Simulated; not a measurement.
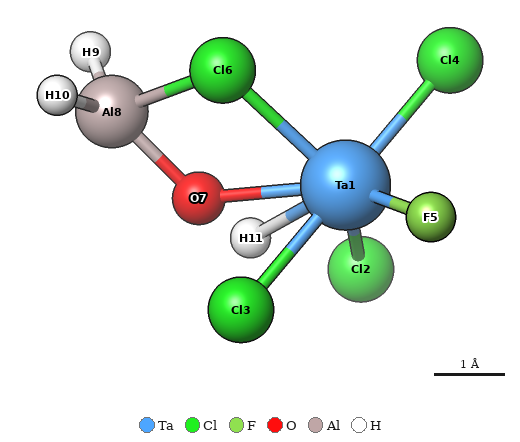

Figure 1. The structure as given in the input (ball-and-stick view, seen at an oblique angle; atoms are numbered from 1 in the order of the input). Sticks mark near contacts. Bond lengths as drawn: Al–Cl 2.12 Å, Al–H 1.56 Å, Al–O 1.78 Å, Cl–Ta 2.47 to 2.82 Å, F–Ta 1.93 Å, H–Ta 2.51 Å and O–Ta 2.32 Å.

# AlTaH$_{3}$Cl$_{4}$OF: geometry relaxation (part 1 of 2)

- system: AlTaH$_{3}$Cl$_{4}$OF
- method: RKS PBE/def2-SVP

The input holds or restrains some coordinates. It belongs to a series of runs on one base structure; here: pulled along the bonds that form and break, towards end A. Figures and captions count atoms from 1; the log counts them from 0 in places.

The input:
```yaml
crystal:
  periodic: [false, false, false]
  atoms:
    - { symbol: Ta, position_ang: [0.0, 0.0, 0.0] }
    - { symbol: Cl, position_ang: [2.82, 0.0, 0.0] }
    - { symbol: Cl, position_ang: [0.0, 0.0, 2.47] }
    - { symbol: Cl, position_ang: [0.0, 0.0, -2.47] }
    - { symbol: F, position_ang: [-0.965, 1.6714, 0.0] }
    - { symbol: Cl, position_ang: [-1.235, -2.139, 0.0] }
    - { symbol: O, position_ang: [0.7315, -1.8635, 1.1725] }
    - { symbol: Al, position_ang: [0.0236, -3.4918, 1.0465] }
    - { symbol: H, position_ang: [0.7561, -4.5995, 0.228] }
    - { symbol: H, position_ang: [-1.3292, -3.8111, 1.7545] }
    - { symbol: H, position_ang: [1.9721, -1.3075, 0.8227] }
basis:
  gaussian: { orbitals: def2-SVP }
hamiltonian:
  xc: pbe
relax:
  f_tol: 0.15
  max_steps: 25
  restrain:
    - { distance: [0, 6], at: 3.22, k: 30.0 }
    - { distance: [10, 1], at: 2.57, k: 30.0 }
    - { distance: [0, 1], at: 2.47, k: 30.0 }
    - { distance: [10, 6], at: 1.01, k: 30.0 }
```

Command:
```bash
dft run input.yaml --threads 4 --pin off --max-ram 5120MiB --backend cpu --events-out ev --progress --plain --runs-dir out
```

The program's output:
```
The last accepted step is kept in [file] (removed where the run ends without a failure and the disk answers)
Engine: dft, x86_64-unknown-linux-gnu
Functional definition: PBE
  parameter kappa = 0.804
  parameter beta = 0.06672455060314922
  exchange = pbe_x(kappa = kappa, mu = beta*pi^2/3)
  correlation = pbe_c(beta = beta)
1742 factors; their error is unknown
mean field evaluation 1: about -62992.8721 eV, gradient 8.1e1 eV
mean field evaluation 2: about -62524.1569 eV, gradient 3.4e2 eV
mean field evaluation 4: about -62953.2889 eV, gradient 1.4e2 eV
mean field evaluation 8: about -63007.6912 eV, gradient 3.4e-2 eV
mean field evaluation 16: about -62987.3851 eV, gradient 6.8e1 eV
mean field evaluation 32: about -63006.4930 eV, gradient 6.5e0 eV
mean field -63007.59186642 eV, -2315.4862930113 hartree, gradient 1.2e-5 eV, S^2 0.000000; 4 other end points of the search recorded, 0 dependent functions left out
the calculation of the forces begins
reference -63007.59193389 eV, -2315.4862954907 hartree; 57, 57 occupied and 108, 108 virtual orbitals, 1742 factors
relax step   1: F+E_penalty+E_count = -63007.59186642 eV  Δ(F+E_penalty+E_count) = +0.000e0 eV  max|allowed force component| = 6.233e0 eV/Å  E_restraint = 26.10118201 eV  max|allowed force component, restraints' pulls added| = 2.519e1 eV/Å  Δτ_max = 0.0000 Å  (137 SCF iters, accepted)
  distance Ta 0 - O 6 = 2.3200 Å
  distance H 10 - Cl 1 = 1.7622 Å
  distance Ta 0 - Cl 1 = 2.8200 Å
  distance H 10 - O 6 = 1.4038 Å
these checks for a lower state are left out or cut short: starts, cluster_reference, orbital_swaps, neighbouring_geometries, increment
1742 factors; their error is unknown
mean field -63008.80249326 eV, -2315.5307827269 hartree, gradient 1.7e-5 eV, S^2 0.000000; 0 other end points of the search recorded, 0 dependent functions left out
[... from here on the field's lines of each further geometry are left out, up to the last ...]
relax step   2: F+E_penalty+E_count = -63008.80249326 eV  Δ(F+E_penalty+E_count) = -1.211e0 eV  max|allowed force component| = 5.446e0 eV/Å  E_restraint = 11.33026934 eV  max|allowed force component, restraints' pulls added| = 1.658e1 eV/Å  Δτ_max = 0.1949 Å  (46 SCF iters, accepted)
relax step   3: F+E_penalty+E_count = -63009.66552073 eV  Δ(F+E_penalty+E_count) = -8.630e-1 eV  max|allowed force component| = 3.929e0 eV/Å  E_restraint = 3.43184890 eV  max|allowed force component, restraints' pulls added| = 8.763e0 eV/Å  Δτ_max = 0.1946 Å  (45 SCF iters, accepted)
relax step   4: F+E_penalty+E_count = -63010.44054074 eV  Δ(F+E_penalty+E_count) = -7.750e-1 eV  max|allowed force component| = 3.270e0 eV/Å  E_restraint = 0.52474145 eV  max|allowed force component, restraints' pulls added| = 4.697e0 eV/Å  Δτ_max = 0.1947 Å  (40 SCF iters, accepted)
relax step   5: F+E_penalty+E_count = -63011.38714200 eV  Δ(F+E_penalty+E_count) = -9.466e-1 eV  max|allowed force component| = 1.540e0 eV/Å  E_restraint = 0.06687007 eV  max|allowed force component, restraints' pulls added| = 1.123e0 eV/Å  Δτ_max = 0.1982 Å  (43 SCF iters, accepted)
relax step   6: F+E_penalty+E_count = -63011.68373608 eV  Δ(F+E_penalty+E_count) = -2.966e-1 eV  max|allowed force component| = 1.495e0 eV/Å  E_restraint = 0.04610711 eV  max|allowed force component, restraints' pulls added| = 6.015e-1 eV/Å  Δτ_max = 0.2000 Å  (38 SCF iters, accepted)
relax step   7: F+E_penalty+E_count = -63011.88943670 eV  Δ(F+E_penalty+E_count) = -2.057e-1 eV  max|allowed force component| = 1.527e0 eV/Å  E_restraint = 0.04394045 eV  max|allowed force component, restraints' pulls added| = 3.226e-1 eV/Å  Δτ_max = 0.2000 Å  (38 SCF iters, accepted)
relax step   8: F+E_penalty+E_count = -63011.97111478 eV  Δ(F+E_penalty+E_count) = -8.168e-2 eV  max|allowed force component| = 1.486e0 eV/Å  E_restraint = 0.04622727 eV  max|allowed force component, restraints' pulls added| = 2.257e-1 eV/Å  Δτ_max = 0.2000 Å  (37 SCF iters, accepted)
relax step   9: F+E_penalty+E_count = -63011.99253487 eV  Δ(F+E_penalty+E_count) = -2.142e-2 eV  max|allowed force component| = 1.374e0 eV/Å  E_restraint = 0.05408210 eV  max|allowed force component, restraints' pulls added| = 6.878e-1 eV/Å  Δτ_max = 0.1933 Å  (38 SCF iters, accepted)
relax step  10: F+E_penalty+E_count = -63012.02170891 eV  Δ(F+E_penalty+E_count) = -2.917e-2 eV  max|allowed force component| = 1.527e0 eV/Å  E_restraint = 0.04257366 eV  max|allowed force component, restraints' pulls added| = 1.125e-1 eV/Å  Δτ_max = 0.1994 Å  (37 SCF iters, accepted)
relax step  11: F+E_penalty+E_count = -63012.02216154 eV  Δ(F+E_penalty+E_count) = -4.526e-4 eV  max|allowed force component| = 1.507e0 eV/Å  E_restraint = 0.03999019 eV  max|allowed force component, restraints' pulls added| = 1.614e-1 eV/Å  Δτ_max = 0.1789 Å  (37 SCF iters, accepted)
relax step  12: F+E_penalty+E_count = -63012.02183360 eV  Δ(F+E_penalty+E_count) = +3.279e-4 eV  max|allowed force component| = 1.426e0 eV/Å  E_restraint = 0.03748296 eV  max|allowed force component, restraints' pulls added| = 2.010e-1 eV/Å  Δτ_max = 0.1133 Å  (33 SCF iters, accepted)
the calculation of the forces begins
reference -63012.03369973 eV, -2315.6495273745 hartree; 57, 57 occupied and 108, 108 virtual orbitals, 1742 factors
relax step  13: F+E_penalty+E_count = -63012.03362871 eV  Δ(F+E_penalty+E_count) = -1.180e-2 eV  max|allowed force component| = 1.508e0 eV/Å  E_restraint = 0.03890620 eV  max|allowed force component, restraints' pulls added| = 4.647e-2 eV/Å  Δτ_max = 0.0605 Å  (33 SCF iters, accepted)
```

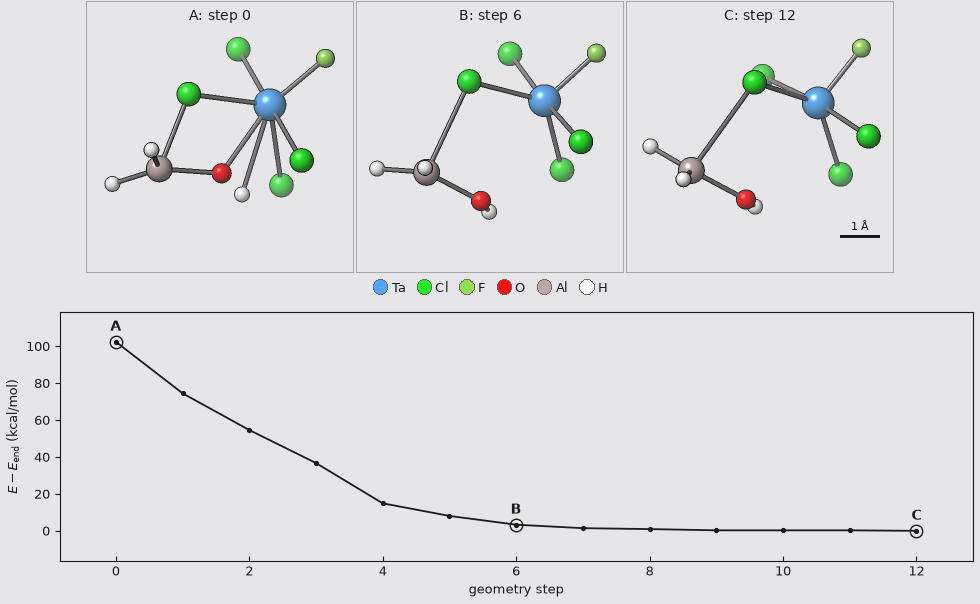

Figure 2. Frames of the restrained relaxation (ball-and-stick view, seen at a tilt) above the curves, on which the letters mark them (the first geometry is step 0 here and step 1 in the log).

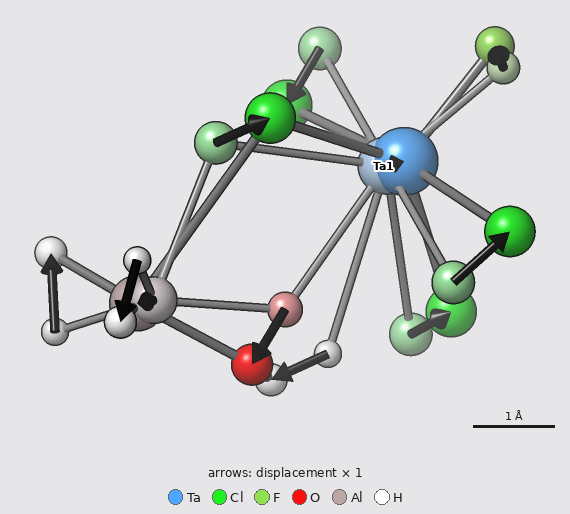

Figure 3. Start (faint) and end (solid) with the displacements as black arrows, at true length (ball-and-stick view, seen at a tilt). The two geometries are laid on each other by the best rigid fit. The largest move after the best rigid fit is that of H9, 1.05 Å. Largest moves by element: H 1.05 Å, Cl 0.95 Å, O 0.83 Å, F 0.56 Å, Al 0.31 Å, Ta 0.25 Å. Among the contacts that change: Ta1–O7 2.320 → 3.200 Å, Cl6–Al8 2.124 → 2.893 Å, Ta1–H11 2.505 → 3.234 Å, O7–H11 1.404 → 0.988 Å. New bonds form: O7–H11 (1.40 → 0.99 Å). Bonds break: Cl6–Al8 (2.12 → 2.89 Å), Ta1–O7 (2.32 → 3.20 Å). Among the angles that change: Cl6–Al8–H9 118.2° → 100.3°, Cl2–Ta1–Cl6 120.0° → 137.8°, Cl6–Al8–O7 71.8° → 86.6°. The energy falls by 102.4 kcal/mol in 12 geometry steps. The largest force component goes from 6.2 to 1.5 eV/Å. (Atoms are counted from 1 in the order of the input.)

```
  distance Ta 0 - O 6 = 3.2005 Å
  distance H 10 - Cl 1 = 2.5753 Å
  distance Ta 0 - Cl 1 = 2.4290 Å
  distance H 10 - O 6 = 0.9876 Å
1742 factors; their error is unknown
mean field -63012.03362871 eV, -2315.6495247645 hartree, gradient 1.1e-5 eV, S^2 0.000000; 1 other end points of the search recorded, 0 dependent functions left out
the calculation of the forces begins
reference -63012.03369973 eV, -2315.6495273745 hartree; 57, 57 occupied and 108, 108 virtual orbitals, 1742 factors
Total energy: -63012.03369973 eV, -2315.6495273745 hartree
Atom 0 at    -0.082725     0.188640     0.071483 Å, force     1.508307    -0.375914     0.406175 eV/Å
Atom 1 at     2.305368     0.470146     0.414403 Å, force    -1.217068     0.026406    -0.204156 eV/Å
Atom 2 at    -0.476589     0.891563     2.252405 Å, force    -0.002156    -0.001646    -0.010944 eV/Å
Atom 3 at     0.413957    -0.699414    -2.036750 Å, force    -0.010018    -0.001047     0.007732 eV/Å
Atom 4 at    -0.851736     1.708733    -0.655299 Å, force    -0.002106     0.019321    -0.001555 eV/Å
Atom 5 at    -1.695642    -1.515721     0.326403 Å, force    -0.003145    -0.007568     0.012501 eV/Å
Atom 6 at     1.305072    -2.391103     1.360663 Å, force     0.275151     0.716065    -0.544315 eV/Å
Atom 7 at     0.179605    -3.645839     0.887572 Å, force    -0.009689    -0.005739    -0.004357 eV/Å
Atom 8 at     0.298164    -4.310225    -0.559866 Å, force     0.003125     0.020521    -0.006285 eV/Å
Atom 9 at    -0.722918    -4.183974     2.079294 Å, force    -0.009945    -0.003480     0.001642 eV/Å
Atom 10 at     2.101545    -2.053807     0.883892 Å, force    -0.532456    -0.386919     0.343563 eV/Å
Dipole moment:     0.043353     0.072938    -0.135690 e Å
```

Trajectory as extended XYZ (Å, eV, eV/Å), 13 frames, from step=1 to step=13:
```
11
Properties=species:S:1:pos:R:3:forces:R:3 step=1 energy=-63007.59187
Ta    0.0000    0.0000    0.0000    1.0640  -1.8406   1.3911
Cl    2.8200    0.0000    0.0000   -2.3669  -0.3608   0.2725
Cl    0.0000    0.0000    2.4700   -0.8900   2.5973  -0.4533
Cl    0.0000    0.0000   -2.4700    0.1688   0.0080   1.8156
F    -0.9650    1.6714    0.0000    0.7777  -1.5975   0.1809
Cl   -1.2350   -2.1390    0.0000   -4.2171   2.7544  -3.6503
O     0.7315   -1.8635    1.1725    6.2333   1.7832  -2.0122
Al    0.0236   -3.4918    1.0465    1.0761  -1.1701   0.7036
H     0.7561   -4.5995    0.2280    0.4221  -0.3143  -0.1881
H    -1.3292   -3.8111    1.7545   -0.1761  -0.5810   1.0436
H     1.9721   -1.3075    0.8227   -2.0921  -1.2788   0.8967
```

The PBE/def2-SVP relaxation behind this (11 atoms in its input) needed 33 s (wall time) on 4 threads of Intel Xeon Platinum 8488C (Sapphire Rapids), with a peak memory of 0.32 GiB. The host was shared, so the time is rough. The program was a development build.
